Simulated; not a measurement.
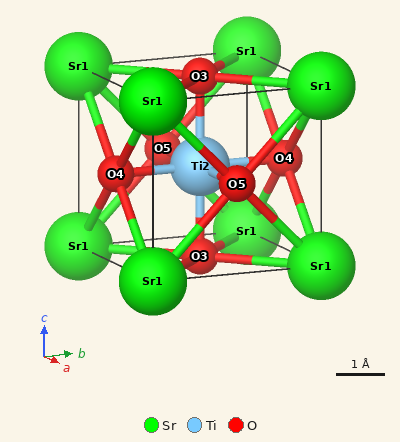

Fig. 1: The structure (ball-and-stick view of the cell of the calculation, seen slightly off an axis; atoms are numbered from 1 in the order of the input).

Wannier-function calculation of SrTiO3

The run: Wannier-function calculation of SrTiO3 (Pm-3m, 5 atoms in the cell). Method and program: DFT, PBE, plane waves, PAW.

The structure was built on a prototype by a generator; it need not be a known phase. The geometry comes from this level: r2SCAN.

Input:
```yaml
crystal:
  lattice:
    - [3.9068515052, 0.0, 0.0]
    - [0.0, 3.9068515052, 0.0]
    - [0.0, 0.0, 3.9068515052]
  atoms:
    - { symbol: Sr, position: [0.0, 0.0, 0.0] }
    - { symbol: Ti, position: [0.5, 0.5, 0.5] }
    - { symbol: O, position: [0.5, 0.5, 0.0] }
    - { symbol: O, position: [0.5, 0.0, 0.5] }
    - { symbol: O, position: [0.0, 0.5, 0.5] }
kpoints:
  mp_grid: { grid: [6, 6, 6] }
  band_path:
    path:
      - [[0.0, 0.0, 0.0], [1.386522753271e-103, 0.5, 4.108017973566e-36], [0.5, 0.5, 9.037639541845e-35], [0.0, 0.0, 0.0], [0.5, 0.5, 0.5], [1.386522753271e-103, 0.5, 4.108017973566e-36]]
      - [[0.5, 0.5, 0.5], [0.5, 0.5, 9.037639541845e-35]]
    npoints: 10
hamiltonian:
  xc: pbe
scf:
  occupations: { method: fixed }
  n_extra_bands: 6
output:
  forces: false
  stress: false
  eigenvalues: true
  wannier:
    kmesh: [4, 4, 4]
    projections: []
    minimise: true
    write_hr: true
    conv_tol: 1.0e-08
    max_iter: 1000
```

Run as:
```bash
dft run input.yaml --threads 4 --pin off --max-ram 5529MiB --backend cpu --events-out ev --progress --plain --runs-dir out
```

Log:
```
Error: invalid value for `output.wannier.projections`: must list at least one trial orbital
```

Outcome:

```csv
quantity,value
outcome,refused by the program
space group (tolerance 0.01 Å),Pm-3m (221)
hardware,"4 threads of Arm Neoverse V2, 24 GiB of memory available, shared host"
```

Diagnosis:

Some settings of this run were drawn to be unusual or wrong. The program refused the input: “invalid value for `output.wannier.projections`: must list at least one trial orbital”

Timing: the run behind this (5 atoms in its input) lasted 0.04 s of wall time on 4 threads of Arm Neoverse V2. The machine was shared, and the program was a development build.
